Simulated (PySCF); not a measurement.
## Electronic structure of C$_{2}$H$_{14}$Si$_{5}$ in real space

Input

```
{"job": {"kind": "nmr", "xc": "PBE0", "basis": "pcSseg-1"}, "charge": 0, "multiplicity": 1}
C     -1.464084     2.781202    -0.458212
C     -2.160802     1.656765    -0.416293
Si    -1.904307     0.286416     0.847395
Si    -0.482496    -1.331543    -0.056430
Si     0.055229    -3.027403     1.438402
Si     1.423723    -0.335482    -0.986613
Si     2.690245     0.870853     0.522018
H     -0.711983     3.005402     0.281765
H     -1.609848     3.535585    -1.217117
H     -2.903964     1.486843    -1.186996
H     -3.239326    -0.194976     1.229328
H     -1.316465     0.889704     2.051400
H     -1.232188    -1.977491    -1.162441
H      0.905171    -4.063572     0.847901
H      0.799182    -2.485444     2.578743
H     -1.107801    -3.721447     1.994595
H      1.040552     0.529376    -2.114621
H      2.268122    -1.359711    -1.626532
H      3.057937     0.043327     1.675147
H      1.942202     2.013312     1.054761
H      3.941980     1.415227    -0.006454
```

Run with:

```sh
OMP_NUM_THREADS=1 python probes_run.py task.json out
```

Geometry: GFN2-xTB.

The calculation used PBE0/pcSseg-1, SCF density, gas phase, non-relativistic (PySCF).

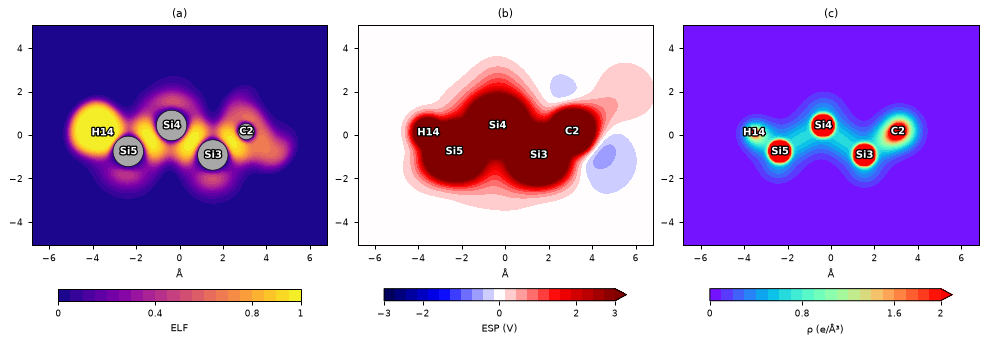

Figure 1. (a) electron localisation function; (b) electrostatic potential; (c) total electron density on the plane of atoms Si4, Si5 and H14. Grey discs cover the atomic cores in the ELF map.

Q: Describe what can be read from this map.

A: Atoms in the plane: C, Si and H. C–Si (1.88 Å): the density is about 0.93 e/Å³ at the midpoint; the ELF peaks at about 0.95 between the atoms, as expected for localised, covalent bonding. Si–Si (2.34 Å): the density is about 0.63 e/Å³ at the midpoint; the ELF peaks at about 1 between the atoms: a covalent bond. Si–H (1.46 Å): the density is about 0.79 e/Å³ at the midpoint; the ELF climbs to about 1 towards the hydrogen, as it does in any bond to H. In this plane, outside the dense part of the molecule, the potential is most negative (−0.6 V) near C2.

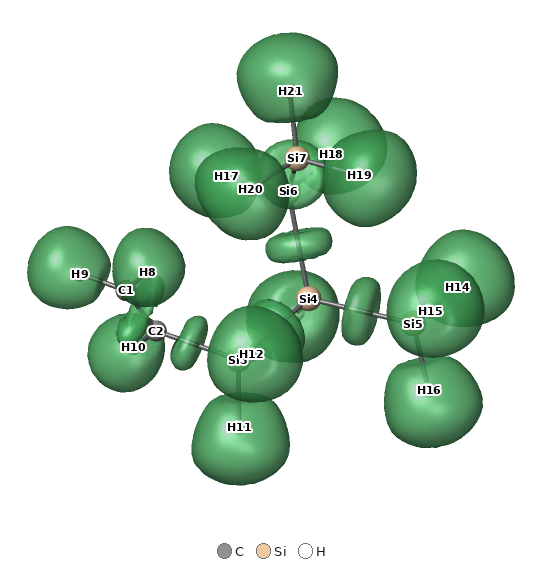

Figure 2. Isosurface of the ELF at 0.85 (green), seen at a tilt. Core shells and regions of very low density are left out.

Q: What do the ELF domains correspond to?

A: The surface consists of one region between bonded C–C atoms (shared pairs), one region between bonded C–Si atoms (shared pairs), four regions between bonded Si–Si atoms (shared pairs) and 14 regions around hydrogen nuclei. Along the contacts the grid gives the following. C–C (1.32 Å): the ELF peaks at about 0.95 between the atoms; a short, multiple covalent bond.

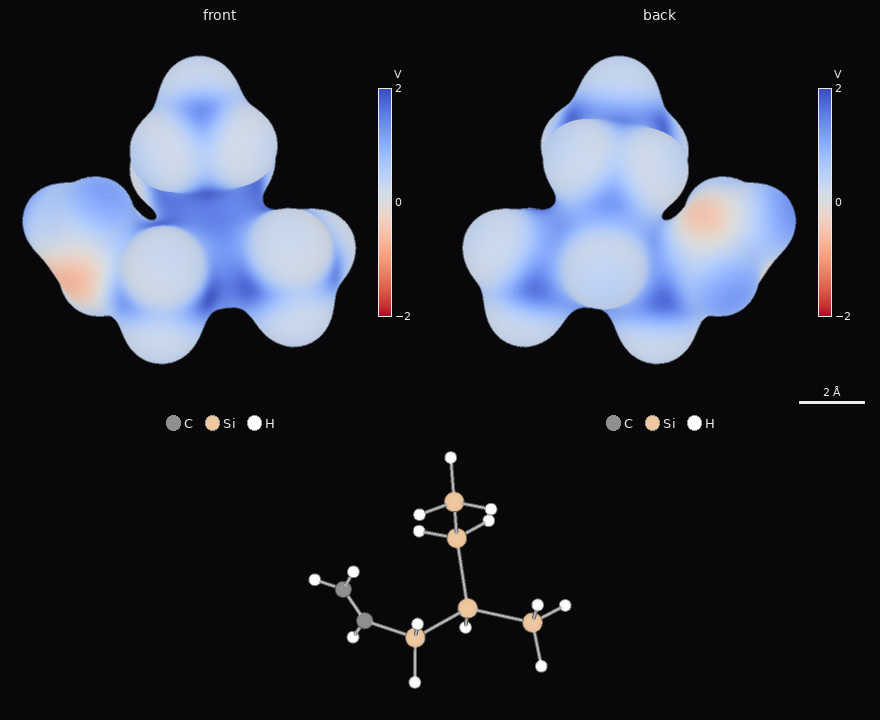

Figure 3. The molecular electrostatic potential painted on the density surface at 0.004 e/bohr³, seen from the front and from behind; the colour scale runs from red (negative) to blue (positive). The bare structure is drawn below in the same view.

Q: Which sites attract a positive test charge, and which a negative one?

A: A positive charge is drawn to the negative regions and a negative charge to the positive ones. The most negative region (about −0.5 V) lies over the π face of C1 and C2, the most positive (about +1.7 V) over Si3, Si5 and Si7.

Q: What dipole moment does the calculation give?

A: Its dipole moment is 0.80 D.

Time and hardware: the PBE0/pcSseg-1 NMR shielding run behind this (21 atoms in its input) took 71 s on one thread of Arm Neoverse V1, with a peak memory of 1 GiB. The host was shared with other jobs, which can slow a run.
